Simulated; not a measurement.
**The 3-layer graphene (ABC) under a gate**

Aim: charge, voltage and capacitance of the 3-layer graphene (ABC) in a field-effect set-up.

Calculated with an electronic-structure code; plane-wave DFT, PBE-D3(BJ), built-in PAW, in the first sound run; inputs show where later runs differ.

## (1) The structure

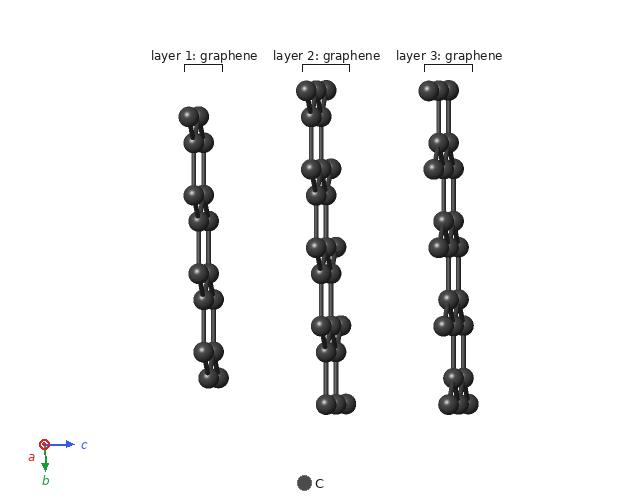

The starting structure, seen from the side, with the c axis across the page (carbon dark grey). 2×4×1 cells are drawn. Bonds to atoms that aren't drawn are left out. Some periodic images of atoms are drawn too.

The cell holds 6 atoms: 6 C. Its edges and angles: a = 2.467 Å, b = 2.467 Å, c = 24.700 Å, α = 90.0°, β = 90.0°, γ = 120.0°. Regions: layer 1: graphene, 2 atoms (2 C); layer 2: graphene, 2 atoms (2 C); layer 3: graphene, 2 atoms (2 C). Vacuum lies along c.

## (2) Relaxation

The starting cell is a guess, so the in-plane lattice and the atoms are relaxed first, with the slab cut off from its images along the normal. The program lengthens the vector along the normal by itself, so c and the volume that it reports differ from the typed ones.

The input, input.yaml:

```yaml
crystal:
  lattice:
    - [2.467, 0.0, 0.0]
    - [-1.2335, 2.1364846711, 0.0]
    - [0.0, 0.0, 24.7]
  atoms:
    - { symbol: C, position: [0.6666666667, 0.3333333333, 0.3643724696] }
    - { symbol: C, position: [0.3333333333, 0.6666666667, 0.3643724696] }
    - { symbol: C, position: [0.0, 0.0, 0.5] }
    - { symbol: C, position: [0.6666666667, 0.3333333333, 0.5] }
    - { symbol: C, position: [0.3333333333, 0.6666666667, 0.6356275304] }
    - { symbol: C, position: [0.0, 0.0, 0.6356275304] }
  periodic: [true, true, false]
kpoints:
  mp_grid: { grid: [18, 18, 1] }
hamiltonian:
  xc: pbe
  dispersion: d3bj
scf:
  occupations: { method: fermi_dirac, width: 0.05 }
  convergence: { dr2_threshold: 1.0e-09 }
relax:
  f_tol: 0.004
  max_steps: 90
  cell: {}
output:
  write_potential: true
  write_density: true
  volumetric_format: npy
```

On the command line:

```
> dft run input.yaml --threads 8 --pin off --max-ram 12288MiB --backend cpu --events-out ev --progress --plain --runs-dir out
```

Numbers of over 12 decimals in the logs are rounded to 6 here.

The log of the run:

```text
Warning: crystal.periodic: the lattice vector that does not repeat stood 0.000° off the slab's normal, 24.700 Å along it as the deck builds it. The run solves the slab on a vector along the normal, 37.200 Å long, with every atom where it was (on the deck's vector they left 18.00 Å outside them, and the widest stretch free of ions among them is 3.35 Å). A fractional position that the run reports is one of the run's ce [...]
Warning: relax.cell: scf.convergence.dr2_threshold = 1e-9 eV is looser than the 2.1513858506e-10 eV advised for a relaxation that steers and ends on the stress (1e-10 eV for each atom of the cell: 6, times the square of relax.cell.stress_2d_tol = 0.05 N/m over 16.7 Å (the atoms' height at the walk's start and 5 Å past either face), 2.994e-2 GPa, over a crystal's default 0.05). What an SCF threshold leaves in a stress goes as its square root, and in the free energy as the threshold itself, and one threshold admits the most on a small cell: [figures from the program's tests cut] Set scf.convergence.dr2_threshold to 2.1513858506e-10 eV or tighter. [rest of the remark cut]
crystal.periodic: the lattice vector that does not repeat stood 0.000° off the slab's normal, 24.700 Å along it as the deck builds it. The run solves the slab on a vector along the normal, 37.200 Å long, with every atom where it was (on the deck's vector they left 18.00 Å outside them, and the widest stretch free of ions among them is 3.35 Å). A fractional position that the run reports is one of the run's cell, which [...]
Engine: dft, aarch64-unknown-linux-gnu
Pseudopotentials: kind: paw
Pseudopotential: C, paw, valence charge 4, recommended cutoff 420 eV (normal), C.paw
Functional definition: PBE
  parameter kappa = 0.804
  parameter beta = 0.066725
  exchange = pbe_x(kappa = kappa, mu = beta*pi^2/3)
  correlation = pbe_c(beta = beta)
Crystal: 6 atoms, lattice volume = 196.070 Å³
Basis set: ecut = 420 eV, 3695 PW (Γ), exchange–correlation on 36×36×500 points (8 copies of the dense FFT grid, shifted against one another)
Bands: 18, of which v1, the nominal top of the filled ones, is band 12 counted from 1 (11 counted from 0)
Symmetry: 12 space group operations
Space group: P-3m1 (ITA 164), of the structure as read, at distance tolerance 5.8e-5 Å
k-points: 37 of 324
Non-local potential: C, projectors of the file, l = 0: 2, l = 1: 2, l = 2: 1
PAW form: soft (Blöchl's): semilocal exchange-correlation on the pseudo side does not see the compensation charge
PAW one-centre angular grid: C, 110 points (default); XC on 64 Gauss nodes
Initial density: superposition of atomic densities (neutral atoms: chi_scale 0, normalization atom), corrected by the library's trained network
Initial wavefunctions: pseudopotential atomic-orbital guess
Functional: x = pbe(κ = 0.804, μ = 0.219515), c = pbe(β = 0.066725)
SCF iter   1: F=—  HF=-1506.388101 eV  |F-HF|=—  |Δ(HF+E_count)|=         —  Δρ=1.65e-3  dr2=5.97e-3  ethr=1.77e-3  ⟨swp⟩=12.7  Hψ=5895  notcnv=0
preconditioner: auto → LDOS  [metal: Δε(μ)=0.012 eV  Ē_g=15.063 eV  σ=0.050 eV  W_gap=0.06  n_scr=22 (ndim 8)  ℏωp=13.0 eV  f_vac=0.716  D(μ)=0.12/eV (n_scr^D=4)  β→1.0]
SCF iter   2: F=—  HF=-1506.389938 eV  |F-HF|=—  |Δ(HF+E_count)|=   1.84e-3  Δρ=7.25e-4  dr2=4.37e-3  ethr=2.49e-5  ⟨swp⟩=4.6  Hψ=2146  notcnv=0  defer=47
SCF iter   3: F=—  HF=-1506.388987 eV  |F-HF|=—  |Δ(HF+E_count)|=   9.51e-4  Δρ=3.52e-4  dr2=1.23e-3  ethr=1.82e-5  ⟨swp⟩=4.1  Hψ=1454  notcnv=0  defer=47
SCF iter   4: F=—  HF=-1506.388724 eV  |F-HF|=—  |Δ(HF+E_count)|=   2.63e-4  Δρ=1.00e-4  dr2=4.97e-5  ethr=5.12e-6  ⟨swp⟩=3.2  Hψ=1148  notcnv=0  defer=46
SCF iter   5: F=—  HF=-1506.388717 eV  |F-HF|=—  |Δ(HF+E_count)|=   6.92e-6  Δρ=1.83e-5  dr2=1.29e-6  ethr=2.07e-7  ⟨swp⟩=3.3  Hψ=1414  notcnv=0  defer=46
SCF iter   6: F=—  HF=-1506.388645 eV  |F-HF|=—  |Δ(HF+E_count)|=   7.15e-5  Δρ=4.75e-6  dr2=3.76e-8  ethr=5.36e-9  ⟨swp⟩=3.0  Hψ=1337  notcnv=0  defer=46
SCF iter   7: F=—  HF=-1506.388645 eV  |F-HF|=—  |Δ(HF+E_count)|=   6.32e-8  Δρ=2.38e-6  dr2=8.44e-9  ethr=1.57e-10  ⟨swp⟩=3.0  Hψ=1297  notcnv=0  defer=46
SCF iter   8: F=-1506.388645 eV  HF=-1506.388645 eV  |F-HF|=1.09e-9  |Δ(HF+E_count)|=   2.07e-8  Δρ=5.07e-7  dr2=2.66e-10  ethr=4.17e-12  ⟨swp⟩=9.0  Hψ=5040  notcnv=0
SCF 1 converged in 8 iterations: F = -1506.388645 eV  dr2 = 2.66e-10
  greatest PAW one-centre occupation: 0.672 electrons in one spin orbital (limit 2), on the C atom at site 5 (counted from 0), in its partial waves of l = 0
relax step   1: F+E_penalty+E_count = -1506.38864523 eV  Δ(F+E_penalty+E_count) = +0.000e0 eV  max|allowed force component| = 1.881e-2 eV/Å  Δτ_max = 0.0000 Å  P = -0.978 N/m  Ω = 196.070 Å³  fix = [c, alpha, beta]  reactions: c +0.000 N/m  (8 SCF iters, accepted)
Crystal: 6 atoms, lattice volume = 195.867 Å³
Basis set: ecut = 420 eV, 3683 PW (Γ), exchange–correlation on 36×36×500 points (8 copies of the dense FFT grid, shifted against one another)
Initial density: handed on by an earlier stage of this run
Initial wavefunctions: those handed on with the density
iter 1 solved again at ethr=7.09e-4 eV; its pass at ethr=3.10e-3 eV (dr2=1.70e-1 eV) is discarded
SCF iter   1: F=—  HF=-1506.438097 eV  |F-HF|=—  |Δ(HF+E_count)|=         —  Δρ=1.01e-2  dr2=1.66e-1  ethr=7.09e-4  ⟨swp⟩=2.0  Hψ=5748  notcnv=0
preconditioner: auto → LDOS  [metal: Δε(μ)=0.014 eV  Ē_g=15.015 eV  σ=0.050 eV  W_gap=0.07  n_scr=22 (ndim 8)  ℏωp=13.0 eV  f_vac=0.710  D(μ)=0.13/eV (n_scr^D=4)  β→1.0]
SCF iter   2: F=—  HF=-1506.487412 eV  |F-HF|=—  |Δ(HF+E_count)|=   4.93e-2  Δρ=6.46e-3  dr2=3.57e-1  ethr=6.93e-4  ⟨swp⟩=4.9  Hψ=2178  notcnv=0  defer=21
SCF iter   3: F=—  HF=-1506.389695 eV  |F-HF|=—  |Δ(HF+E_count)|=   9.77e-2  Δρ=7.70e-4  dr2=1.46e-3  ethr=6.93e-4  ⟨swp⟩=4.4  Hψ=1968  notcnv=0  defer=42
SCF iter   4: F=—  HF=-1506.389310 eV  |F-HF|=—  |Δ(HF+E_count)|=   3.85e-4  Δρ=2.98e-4  dr2=1.50e-4  ethr=6.08e-6  ⟨swp⟩=3.5  Hψ=1573  notcnv=0  defer=41
SCF iter   5: F=—  HF=-1506.389283 eV  |F-HF|=—  |Δ(HF+E_count)|=   2.69e-5  Δρ=1.26e-4  dr2=1.74e-5  ethr=6.24e-7  ⟨swp⟩=2.6  Hψ=1182  notcnv=0  defer=41
SCF iter   6: F=—  HF=-1506.389389 eV  |F-HF|=—  |Δ(HF+E_count)|=   1.06e-4  Δρ=3.31e-5  dr2=1.44e-6  ethr=7.27e-8  ⟨swp⟩=2.8  Hψ=1207  notcnv=0  defer=41
SCF iter   7: F=—  HF=-1506.389318 eV  |F-HF|=—  |Δ(HF+E_count)|=   7.14e-5  Δρ=6.24e-6  dr2=5.76e-8  ethr=5.99e-9  ⟨swp⟩=2.9  Hψ=1227  notcnv=0  defer=41
SCF iter   8: F=—  HF=-1506.389318 eV  |F-HF|=—  |Δ(HF+E_count)|=   1.34e-7  Δρ=1.20e-6  dr2=3.19e-9  ethr=2.40e-10  ⟨swp⟩=3.3  Hψ=1297  notcnv=0  defer=41
SCF iter   9: F=-1506.389318 eV  HF=-1506.389318 eV  |F-HF|=3.03e-10  |Δ(HF+E_count)|=   1.64e-8  Δρ=2.37e-7  dr2=7.86e-11  ethr=4.17e-12  ⟨swp⟩=10.6  Hψ=4477  notcnv=0
SCF 2 converged in 9 iterations: F = -1506.389318 eV  dr2 = 7.86e-11
relax step   2: F+E_penalty+E_count = -1506.38931804 eV  Δ(F+E_penalty+E_count) = -6.728e-4 eV  max|allowed force component| = 8.776e-3 eV/Å  Δτ_max = 0.0635 Å  P = -0.253 N/m  Ω = 195.867 Å³  energy of the carried Pulay correction = +1.768e-4 eV  fix = [c, alpha, beta]  reactions: c -0.000 N/m  (9 SCF iters, accepted)
Crystal: 6 atoms, lattice volume = 195.799 Å³
iter 1 solved again at ethr=9.04e-5 eV; its pass at ethr=3.10e-3 eV (dr2=2.17e-2 eV) is discarded
SCF iter   1: F=—  HF=-1506.396348 eV  |F-HF|=—  |Δ(HF+E_count)|=         —  Δρ=3.72e-3  dr2=2.23e-2  ethr=9.04e-5  ⟨swp⟩=2.0  Hψ=5120  notcnv=0
preconditioner: auto → LDOS  [metal: Δε(μ)=0.015 eV  Ē_g=15.036 eV  σ=0.050 eV  W_gap=0.08  n_scr=22 (ndim 8)  ℏωp=13.0 eV  f_vac=0.716  D(μ)=0.12/eV (n_scr^D=4)  β→1.0]
SCF iter   2: F=—  HF=-1506.402177 eV  |F-HF|=—  |Δ(HF+E_count)|=   5.83e-3  Δρ=2.30e-3  dr2=4.66e-2  ethr=9.04e-5  ⟨swp⟩=4.4  Hψ=1968  notcnv=0  defer=10
SCF iter   3: F=—  HF=-1506.389648 eV  |F-HF|=—  |Δ(HF+E_count)|=   1.25e-2  Δρ=2.91e-4  dr2=1.81e-4  ethr=9.04e-5  ⟨swp⟩=3.5  Hψ=1580  notcnv=0  defer=41
SCF iter   4: F=—  HF=-1506.389616 eV  |F-HF|=—  |Δ(HF+E_count)|=   3.17e-5  Δρ=1.42e-4  dr2=4.11e-5  ethr=7.53e-7  ⟨swp⟩=3.4  Hψ=1595  notcnv=0  defer=39
SCF iter   5: F=—  HF=-1506.389664 eV  |F-HF|=—  |Δ(HF+E_count)|=   4.83e-5  Δρ=5.45e-5  dr2=5.91e-6  ethr=1.71e-7  ⟨swp⟩=2.7  Hψ=1140  notcnv=0  defer=39
SCF iter   6: F=—  HF=-1506.389661 eV  |F-HF|=—  |Δ(HF+E_count)|=   3.15e-6  Δρ=2.21e-5  dr2=5.78e-7  ethr=2.46e-8  ⟨swp⟩=3.2  Hψ=1228  notcnv=0  defer=39
SCF iter   7: F=—  HF=-1506.389588 eV  |F-HF|=—  |Δ(HF+E_count)|=   7.31e-5  Δρ=3.96e-6  dr2=1.50e-8  ethr=2.41e-9  ⟨swp⟩=2.5  Hψ=1183  notcnv=0  defer=39
SCF iter   8: F=-1506.389588 eV  HF=-1506.389588 eV  |F-HF|=4.42e-10  |Δ(HF+E_count)|=   5.39e-8  Δρ=6.16e-7  dr2=4.42e-10  ethr=4.17e-12  ⟨swp⟩=9.0  Hψ=5157  notcnv=0
SCF 3 converged in 8 iterations: F = -1506.389588 eV  dr2 = 4.42e-10
  greatest PAW one-centre occupation: 0.673 electrons in one spin orbital (limit 2), on the C atom at site 5 (counted from 0), in its partial waves of l = 0
relax step   3: F+E_penalty+E_count = -1506.38958826 eV  Δ(F+E_penalty+E_count) = -2.702e-4 eV  max|allowed force component| = 8.184e-4 eV/Å  Δτ_max = 0.0234 Å  P = -0.038 N/m  Ω = 195.799 Å³  energy of the carried Pulay correction = +2.358e-4 eV  fix = [c, alpha, beta]  reactions: c -0.000 N/m  (8 SCF iters, accepted)
Initial wavefunctions: pseudopotential atomic-orbital guess (no wavefunctions were taken with the density)
iter 1 solved again at ethr=4.34e-7 eV; its pass at ethr=3.10e-3 eV (dr2=1.04e-4 eV) is discarded
SCF iter   1: F=—  HF=-1506.389381 eV  |F-HF|=—  |Δ(HF+E_count)|=         —  Δρ=4.41e-6  dr2=5.04e-9  ethr=4.34e-7  ⟨swp⟩=5.4  Hψ=8779  notcnv=0
eigensolver tolerance schedule: the retry pair's looser diagonalisation over-reported the residual by 20654.89 of it (diagonalisation noise at an unbounded share of the residual, at the tolerance the schedule requests for it); recorded, not acted on — ethr = c·dr2/N_el stays at c = 1.0e-1
preconditioner: auto → LDOS  [metal: Δε(μ)=0.015 eV  Ē_g=15.024 eV  σ=0.050 eV  W_gap=0.08  n_scr=22 (ndim 8)  ℏωp=13.0 eV  f_vac=0.714  D(μ)=0.12/eV (n_scr^D=4)  β→1.0]
SCF iter   2: F=—  HF=-1506.389362 eV  |F-HF|=—  |Δ(HF+E_count)|=   1.88e-5  Δρ=9.97e-7  dr2=1.10e-9  ethr=2.10e-11  ⟨swp⟩=5.0  Hψ=2189  notcnv=0
SCF iter   3: F=—  HF=-1506.389362 eV  |F-HF|=—  |Δ(HF+E_count)|=   3.26e-9  Δρ=7.42e-7  dr2=1.00e-9  ethr=4.17e-12  ⟨swp⟩=17.3  Hψ=5855  notcnv=0
SCF iter   4: F=-1506.389362 eV  HF=-1506.389362 eV  |F-HF|=5.23e-11  |Δ(HF+E_count)|=  7.19e-11  Δρ=1.64e-7  dr2=5.89e-11  ethr=4.17e-12  ⟨swp⟩=9.8  Hψ=4133  notcnv=0
SCF 4 converged in 4 iterations: F = -1506.389362 eV  dr2 = 5.89e-11
relax step   4: F+E_penalty+E_count = -1506.38936234 eV  Δ(F+E_penalty+E_count) = +2.259e-4 eV  max|allowed force component| = 8.214e-4 eV/Å  Δτ_max = 0.0000 Å  P = -0.046 N/m  Ω = 195.799 Å³  fix = [c, alpha, beta]  reactions: c -0.000 N/m  stress off target by 4.57e-2 N/m on what of the cell is left free  SCF on the basis re-selected at this cell (its energy is not comparable with the rows above)  (4 SCF iters)
basis re-selected at this cell: Δ(F+E_penalty+E_count) = +2.259e-4 eV, ΔP = -0.008 N/m vs the last step (what re-selecting the basis moved, of the pressure what is left beyond the Pulay correction that the steps carried, after the strain that the cell walked since its last selection, with what the two solves' SCF thresholds leave and, on support functions, any second-order correction that the steps lacked; it is no m [...]
WARN: The output density's exchange-correlation potential varies sharply where the density is thin. Do not read a vacuum level from v_tot or v_xc, or from such a field of the output density. On a cell that repeats whose density bears no net charge and no dipole along the vacuum's axis use v_es (v_loc + v_h of the components); under efield.dipole_correction with no amplitude use v_es + v_field, which holds any externa [...]
SCF converged after 4 iterations
Free energy (F): -1506.389362 eV
Harris-Foulkes:  -1506.389362 eV  (|F-HF|=5.23e-11)
Internal energy: -1506.388478 eV  (E = F + TS)
E sigma→0 (E₀):  -1506.388920 eV
Entropy (-TS):   -0.000885 eV (-0.147 meV/atom)
Fermi energy:    -4.275666 eV
--- Per-component energies (eV) ---
  E_band       = -321.988672
  E_kinetic    = 545.392614
  E_local      = -61047.325003  (includes V_loc(G=0)·N_el)
  E_nonlocal   = 163.798442
  E_hartree    = 30206.761179
  E_xc         = -287.989123
  E_vxc        = -356.558714  (∫ρ·V_xc dr)
  E_paw        = -596.061418  (= ΣΔE_a)
  E_vpaw       = -40.818041  (= ΣTr[D̂ρ^β])
  E_aug_tail   = 0.000045  (compensation charges beyond the density's cutoff)
  E_ewald      = 29509.816634
  E_disp       = -0.781848  (pairwise vdW)
  E_smearing   = -0.000885  (= −TS)
  E_closure    = -0.000000  (closes the sum)
  Σ components = -1506.389362   (vs F -1506.389362, Δ=0.00e0)
--- Forces (eV/Å), atoms counted from 1 ---
  atom   1  C      0.00000000     0.00000000    -0.00005431
  atom   2  C      0.00000000    -0.00000000     0.00075846
  atom   3  C      0.00000000     0.00000000    -0.00082142
  atom   4  C     -0.00000000    -0.00000000     0.00082142
  atom   5  C      0.00000000     0.00000000    -0.00075846
  atom   6  C      0.00000000    -0.00000000     0.00005431
  max |Σ_I F_I| component: 2.24e-19 eV/Å
--- 2D stress c σ (N/m, compression-positive) ---
       -0.045719      -0.000000       0.000000
       -0.000000      -0.045719       0.000000
        0.000000       0.000000      -0.000000
  P = ½ c Tr σ = -0.0457 N/m
--- Band table (eV; the first three rows and the last of 37) ---
  k-point 0: bands = [... 8 lower, -7.3053, -7.3053, -7.3009, -7.3009, -0.7801, -0.6106, 0.4265, 0.5544, ... 2 higher]
  k-point 1: bands = [... 8 lower, -7.5966, -7.4707, -7.4620, -7.4558, -0.6822, -0.5115, 0.5259, 0.6553, ... 2 higher]
  k-point 2: bands = [... 8 lower, -8.4101, -7.8903, -7.8786, -7.8694, -0.3885, -0.2146, 0.8238, 0.9578, ... 2 higher]
  k-point 36: bands = [... 8 lower, -14.8340, -4.5951, -4.5951, -4.2832, -4.2681, -3.9619, -3.9619, 6.2534, ... 2 higher]
  the weakly bound empty levels are not read free of the cell's end (no_gap_told)
--- Relaxed structure (3 steps of the walk, 3 accepted, 1 SCFs on fresh bases) ---
  F+E_penalty+E_count = -1506.38936234 eV   max|allowed force component| = 8.214e-4 eV/Å   (the final SCF, on the basis selected at the relaxed cell)
  cell:  # Å, volume = 195.7986 Å³
    - [2.465290, 0.0, 0]
    - [-1.232645, 2.135004, 0]
    - [0, 0, 37.200000]
  atoms:
    - { symbol: C, position: [0.666667, 0.333333, 0.240872] }
    - { symbol: C, position: [0.333333, 0.666667, 0.240858] }
    - { symbol: C, position: [0, 0, 0.332003] }
    - { symbol: C, position: [0.666667, 0.333333, 0.331975] }
    - { symbol: C, position: [0.333333, 0.666667, 0.423121] }
    - { symbol: C, position: [0, 0, 0.423106] }
```

Run time: 7.8 s. Hardware: 8 threads of Arm Neoverse V1, shared host; peak memory 0.65 GiB; 52 s of CPU time.

The steps of the relaxation:

| step | energy less that of the first step (eV) | largest force component (eV/Å) | volume (Å³) |
| --- | --- | --- | --- |
| 1 | 0.0000 | 0.0188 | 196.07 |
| 2 | -0.0007 | 0.0088 | 195.87 |
| 3 | -0.0009 | 0.0008 | 195.80 |
| 4* | -0.0007 | 0.0008 | 195.80 |

Relaxation steps marked * repeat the geometry before them on a plane-wave basis chosen anew for their cell, so energy and pressure can jump there.

Forces are held to the 12 operations that the run works with; a distortion that breaks them can't arise in this run.

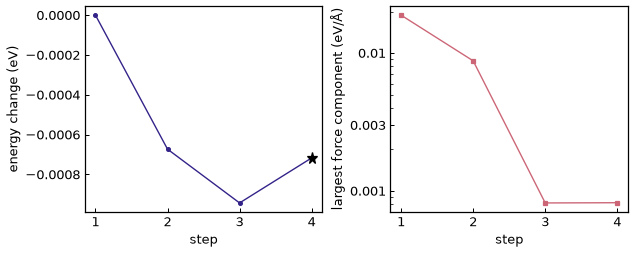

Energy and largest force along the relaxation. Stars mark steps on a basis chosen anew.

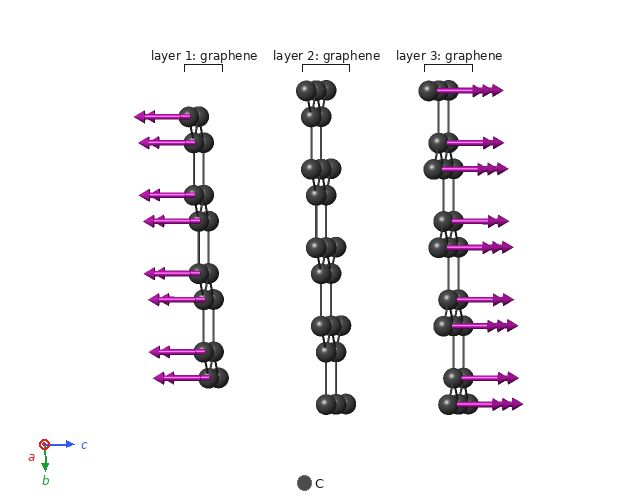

Displacements in the relaxation, exaggerated, measured against the changing cell; the longest in the cell stands for 0.04 Å. Bonds to atoms that aren't drawn are left out. 2×4×1 cells are drawn. Some periodic images of atoms are drawn too.

| cell as run | before | after | change |
| --- | --- | --- | --- |
| a (Å) | 2.467 | 2.465 | -0.1 % |
| b (Å) | 2.467 | 2.465 | -0.1 % |

The atoms that moved most (Å, along periodic axes as changes of fractional coordinates times the final cell, across vacuum about the mean position):

| atom | dx | dy | dz | length |
| --- | --- | --- | --- | --- |
| C5 | 0.000 | 0.000 | 0.040 | 0.040 |
| C2 | 0.000 | 0.000 | -0.040 | 0.040 |
| C6 | 0.000 | 0.000 | 0.040 | 0.040 |
| C1 | 0.000 | 0.000 | -0.040 | 0.040 |

Final coordinates:

```cif
data_structure
_symmetry_space_group_name_H-M 'P 1'
_symmetry_Int_Tables_number 1
_cell_length_a 2.4653
_cell_length_b 2.4653
_cell_length_c 37.2000
_cell_angle_alpha 90.000
_cell_angle_beta 90.000
_cell_angle_gamma 120.000
_cell_volume 195.80
loop_
_atom_site_label
_atom_site_type_symbol
_atom_site_fract_x
_atom_site_fract_y
_atom_site_fract_z
_atom_site_occupancy
C1 C 0.66667 0.33333 0.24087 1
C2 C 0.33333 0.66667 0.24086 1
C3 C 0.00000 0.00000 0.33200 1
C4 C 0.66667 0.33333 0.33197 1
C5 C 0.33333 0.66667 0.42312 1
C6 C 0.00000 0.00000 0.42311 1
```

This step gave:

```
energy at zero smearing : -1506.3889 eV
```

The lattice constant a goes from 2.467 to 2.465 Å.

(Part 1 of 3 ends here.)

[Logs are printed without paths, hosts, clocks, repeated set-up lines and the standing remarks that a program may print on its own settings, such as how far it seeks lower states.]

[Hosts, paths, dates, database ids (printed as entryN), source tags and the programs' standing remarks are cut or masked in the printed files.]

[Maps of the electrostatic potential energy from the program leave out the sawtooth potential of an applied field or a dipole correction, so their vacuum need not be flat; planar profiles and work functions include it.]
